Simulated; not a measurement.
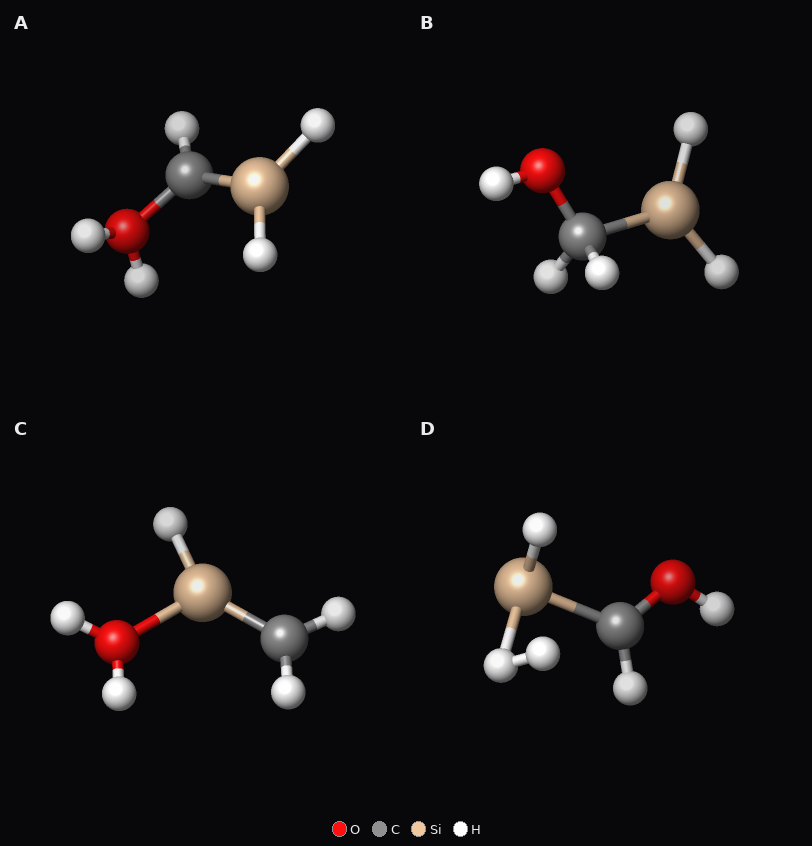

4 stationary structures of one formula. Charge +1, singlet. Geometries: PBE0-D4/def2-TZVP. Electronic energies: RHF-CCSD(T) (frozen core)/def2-TZVPP, without zero-point energy. No frequency run is at hand to confirm each as a minimum. Each is one conformer, not always the lowest.

Question: Which is lowest in energy, and by how much?

Answer: C is lowest; B lies 0.597 eV above it (Cs), A lies 1.482 eV above it (Cs), D lies 2.059 eV above it (C1).

Time and hardware: 4 timed runs behind this (CCSD(T)/def2-TZVPP) needed 30 to 32 s of wall time each, on 2 threads of Arm Neoverse V1 or Intel Xeon Platinum 8259CL. Shared hosts; development build.
